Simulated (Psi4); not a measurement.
## Field calculation of SiH2

- system: SiH2
- method: CCSD/cc-pwCVTZ, RHF, in an applied electric field (Psi4 1.11)

The geometry comes from this level: PBE0-D4/def2-TZVP.

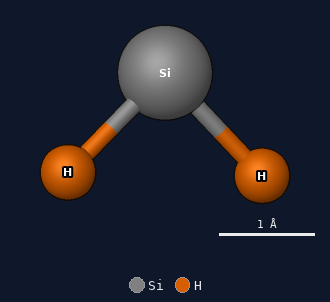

Fig. 1: The structure as given in the input (ball-and-stick view, seen at a tilt). Bond lengths as drawn: H–Si 1.53 Å.

## The input (h2si.py)
```python
import psi4

psi4.set_memory('1600 MB')
psi4.set_num_threads(1)
psi4.set_output_file('h2si.out', False)

geom = psi4.geometry("""
0 1
Si
H 1 1.525397
H 1 1.525426 2 91.17418
symmetry c1
no_reorient
no_com
""")

options = {'basis': 'cc-pwCVTZ', 'reference': 'rhf', 'freeze_core': False, 'cc_type': 'cd', 'scf_type': 'cd', 'perturb_h': True, 'perturb_with': 'dipole', 'perturb_dipole': [0.0, 0.0, 0.002], 'puream': False}
psi4.set_options(options)

e_tot, wfn = psi4.energy('ccsd', molecule=geom, return_wfn=True)
print(f'total energy {e_tot:.8f} hartree = {e_tot * 27.211386:.5f} eV')
```

Run on 1 thread of AMD EPYC (Zen 3), 24 GiB of memory available, shared host.

Command:
```bash
python h2si.py
```

## What the program printed
```
Psi4 1.11 release

   => Loading Basis Set <=

    Name: CC-PWCVTZ
    Role: ORBITAL
    Keyword: BASIS

         ---------------------------------------------------------
                                   SCF
                              RHF Reference
                        1 Threads,   1525 MiB Core
         ---------------------------------------------------------

  ==> Geometry <==

    Molecular point group: c1
    Full point group: Cs

    Geometry (in Angstrom), charge = 0, multiplicity = 1:

       Center              X                  Y                   Z               Mass
    ------------   -----------------  -----------------  -----------------  -----------------
         SI           0.051247337368     0.050206751630     0.000000000000    27.976926534650
         H            0.051247337368    -1.475190248370     0.000000000000     1.007825032230
         H           -1.473858352968     0.081465586872     0.000000000000     1.007825032230

  Running in c1 symmetry.

  Rotational constants: A =      7.86761  B =      7.04414  C =      3.71657 [cm^-1]
  Rotational constants: A = 235865.13956  B = 211177.90358  C = 111419.93252 [MHz]
  Nuclear repulsion =    9.956245088352896

  Charge       = 0
  Multiplicity = 1
  Electrons    = 16
  Nalpha       = 8
  Nbeta        = 8

  ==> Algorithm <==

  SCF Algorithm Type is CD.
  DIIS enabled.
  MOM disabled.
  Fractional occupation disabled.
  Guess Type is SAD.
  Energy threshold   = 1.00e-08
  Density threshold  = 1.00e-08
  Integral threshold = 1.00e-12

  ==> Primary Basis <==

  Basis Set: CC-PWCVTZ
    Blend: CC-PWCVTZ
    Number of shells: 31
    Number of basis functions: 99
    Number of Cartesian functions: 99
    Spherical Harmonics?: false
    Max angular momentum: 3

  ==> Integral Setup <==

  ==> CDJK: Cholesky-decomposed J/K Matrices <==

    J tasked:                     Yes
    K tasked:                     Yes
    wK tasked:                     No
    Integrals threads:              1
    Memory [MiB]:                1144
    Algorithm:                   Core
    Integral Cache:              SAVE
    Schwarz Cutoff:             1E-12
    Cholesky tolerance:      1.00E-04
    No. Cholesky vectors:         334

  Perturbing V by 0.002000 mu(z).
  Minimum eigenvalue in the overlap matrix is 1.2374480149E-04.
  Reciprocal condition number of the overlap matrix is 1.5365015344E-05.
    Using symmetric orthogonalization.

  ==> Pre-Iterations <==

  SCF Guess: Superposition of Atomic Densities via on-the-fly atomic UHF (no occupation information).

   -------------------------
    Irrep   Nso     Nmo
   -------------------------
     A         99      99
   -------------------------
    Total      99      99
   -------------------------

  ==> Iterations <==

                        Total Energy        Delta E     RMS |[F,P]|

   @RHF iter SAD:  -289.44941547746515   -2.89449e+02   0.00000e+00
   @RHF iter   1:  -290.02218223198082   -5.72767e-01   1.73502e-03 DIIS/ADIIS
   @RHF iter   2:  -290.03123495704409   -9.05273e-03   4.72445e-04 DIIS/ADIIS
   @RHF iter   3:  -290.03215001224294   -9.15055e-04   1.15622e-04 DIIS/ADIIS
   @RHF iter   4:  -290.03240244945175   -2.52437e-04   2.26335e-05 DIIS
   @RHF iter   5:  -290.03241342423280   -1.09748e-05   3.86739e-06 DIIS
   @RHF iter   6:  -290.03241368250553   -2.58273e-07   1.17913e-06 DIIS
   @RHF iter   7:  -290.03241372774119   -4.52357e-08   6.51964e-07 DIIS
   @RHF iter   8:  -290.03241374935374   -2.16125e-08   2.74872e-07 DIIS
   @RHF iter   9:  -290.03241375400461   -4.65087e-09   3.63572e-08 DIIS
   @RHF iter  10:  -290.03241375404895   -4.43379e-11   5.42282e-09 DIIS
  Energy and wave function converged.

  ==> Post-Iterations <==

    Orbital Energies [Eh]
    ---------------------

    Doubly Occupied:

       1A    -68.801269     2A     -6.145845     3A     -4.248541
       4A     -4.247317     5A     -4.246822     6A     -0.672917
       7A     -0.456015     8A     -0.340029

    Virtual:

       9A      0.007125    10A      0.138497    11A      0.141115
      12A      0.201091    13A      0.293373    14A      0.309969
      15A      0.336620    16A      0.341733    17A      0.344382
      18A      0.366341    19A      0.433645    20A      0.460504
      21A      0.561809    22A      0.644453    23A      0.674306
      24A      0.922285    25A      0.968798    26A      0.977847
      27A      1.013720    28A      1.055941    29A      1.120847
      30A      1.149101    31A      1.155338    32A      1.168745
      33A      1.209763    34A      1.317410    35A      1.322370
      36A      1.405418    37A      1.461992    38A      1.499285
      39A      1.510333    40A      1.515328    41A      1.563543
      42A      1.582866    43A      1.609804    44A      1.866434
      45A      1.876662    46A      2.175767    47A      2.259299
      48A      3.453266    49A      3.488428    50A      3.510655
      51A      3.546646    52A      3.613471    53A      3.656790
      54A      3.658050    55A      3.666056    56A      3.697295
      57A      3.792872    58A      3.811289    59A      3.819140
      60A      4.051683    61A      4.082495    62A      4.146405
      63A      4.173520    64A      4.201462    65A      4.232946
      66A      4.351034    67A      4.360230    68A      4.565792
      69A      4.632605    70A      4.685353    71A      4.807938
      72A      4.984351    73A      5.015210    74A      5.228713
      75A      5.991130    76A      6.002044    77A      6.010403
      78A      6.035411    79A      6.039370    80A      6.439581
      81A      6.499982    82A      7.903963    83A      7.975062
      84A      7.991489    85A      8.053711    86A     16.257911
      87A     16.313094    88A     16.323154    89A     17.237110
      90A     17.237613    91A     17.286488    92A     17.379611
      93A     17.649919    94A     19.168948    95A     43.860098
      96A     43.895341    97A     43.900360    98A     48.765413
      99A    253.610526

    Final Occupation by Irrep:
              A
    DOCC [     8 ]
    NA   [     8 ]
    NB   [     8 ]

  @RHF Final Energy:  -290.03241375404895

   => Energetics <=

    Nuclear Repulsion Energy =              9.9562450883528957
    One-Electron Energy =                -421.6598091418156855
    Two-Electron Energy =                 121.6711502994138385
    Total Energy =                       -290.0324137540489460

Computation Completed

Properties will be evaluated at   0.000000,   0.000000,   0.000000 [a0]

Properties computed using the SCF density matrix

 Multipole Moments:

 ------------------------------------------------------------------------------------
     Multipole            Electronic (a.u.)      Nuclear  (a.u.)        Total (a.u.)
 ------------------------------------------------------------------------------------

 L = 1.  Multiply by 2.5417464519 to convert [e a0] to [Debye]
 Dipole X            :          1.2724220           -1.3325372           -0.0601151
 Dipole Y            :          1.2465581           -1.3054798           -0.0589217
 Dipole Z            :         -0.0540716            0.0000000           -0.0540716
 Magnitude           :                                                    0.1000466

 ------------------------------------------------------------------------------------

	total time  =          3 seconds =       0.05 minutes
  Constructing Basis Sets for FNOCC...

   => Loading Basis Set <=

    Name: (CC-PWCVTZ AUX)
    Role: JKFIT
    Keyword: DF_BASIS_SCF

   => Loading Basis Set <=

    Name: (CC-PWCVTZ AUX)
    Role: RIFIT
    Keyword: DF_BASIS_CC

        *******************************************************
        *                                                     *
        *                       DF-CCSD                       *
        *                 Density-fitted CCSD                 *
        *                                                     *
        *                                                     *
        *******************************************************

  ==> 3-index integrals <==

        Reading Cholesky vectors from disk ...
        Cholesky decomposition threshold: 1.00e-04
        Number of Cholesky vectors:            334

  ==> Memory <==

        Total memory available:              1.490 [GiB]
        CCSD memory requirements:            0.060 [GiB]
            3-index integrals:               0.023 [GiB]
            CCSD intermediates:              0.037 [GiB]

  ==> Input parameters <==

        Freeze core orbitals?                  no
        Use frozen natural orbitals?           no
        r_convergence:                  1.000e-07
        e_convergence:                  1.000e-06
        Number of DIIS vectors:                 8
        Number of frozen core orbitals:         0
        Number of active occupied orbitals:     8
        Number of active virtual orbitals:     91
        Number of frozen virtual orbitals:      0

  Begin singles and doubles coupled cluster iterations

   Iter  DIIS          Energy       d(Energy)          |d(T)|     time
      0   0 1   -0.4036045696   -0.4036045696    0.2402162475        0
      1   1 1   -0.4215060449   -0.0179014753    0.0575791899        2
      2   2 1   -0.4276601875   -0.0061541426    0.0241936060        1
      3   3 1   -0.4307670239   -0.0031068364    0.0124531714        2
      4   4 1   -0.4308136813   -0.0000466574    0.0030549776        1
      5   5 1   -0.4308554489   -0.0000417676    0.0009191900        2
      6   6 1   -0.4308396695    0.0000157794    0.0002809384        1
      7   7 1   -0.4308444565   -0.0000047871    0.0000970623        2
      8   8 1   -0.4308443909    0.0000000656    0.0000287146        1
      9   8 2   -0.4308438440    0.0000005469    0.0000102287        2
     10   8 3   -0.4308439871   -0.0000001431    0.0000053328        1
     11   8 4   -0.4308439739    0.0000000133    0.0000029671        2
     12   8 5   -0.4308439660    0.0000000079    0.0000015758        1
     13   8 6   -0.4308439248    0.0000000412    0.0000005617        2
     14   8 7   -0.4308439208    0.0000000039    0.0000001819        1
     15   8 8   -0.4308439216   -0.0000000008    0.0000000729        2

  CCSD iterations converged!

        T1 diagnostic:                        0.010198306749
        D1 diagnostic:                        0.032079791174

        OS MP2 correlation energy:           -0.310211382647
        SS MP2 correlation energy:           -0.093393186940
        MP2 correlation energy:              -0.403604569587
      * MP2 total energy:                  -290.436018323636

        OS CCSD correlation energy:          -0.339049666649
        SS CCSD correlation energy:          -0.091794254990
        CCSD correlation energy:             -0.430843921639
      * CCSD total energy:                 -290.463257675688

  Total time for CCSD iterations:      21.75 s (user)
                                        0.69 s (system)
                                          23 s (total)

  Time per iteration:                   1.45 s (user)
                                        0.05 s (system)
                                        1.53 s (total)

	total time  =         23 seconds =       0.38 minutes

	total time  =         23 seconds =       0.38 minutes
```

## Standard output
```
total energy -290.46325768 hartree = -7903.90782 eV
```

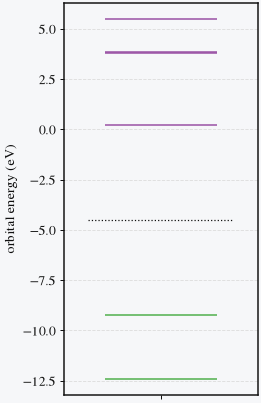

Fig. 2: Orbital energies near the frontier (SCF reference); the dotted line parts filled from empty levels, and levels within 0.02 eV of each other stand side by side. Highest filled −9.25 eV, lowest empty 0.19 eV, 9.44 eV apart.

## Summary

- outcome: converged
- total energy: −290.463258 hartree
- SCF energy: −290.032414 hartree
- MP2 energy: −290.436018 hartree
- CCSD energy: −290.463258 hartree
- correlation energy: −0.430844 hartree
- basis functions: 99
- T1 diagnostic: 0.010
- HOMO of the SCF reference: −9.25 eV
- LUMO of the SCF reference: 0.19 eV
- wall time: 27 s
- peak memory: 0.46 GiB

Settings chosen away from the usual ones: freeze_core set to false (from true); puream set to false.
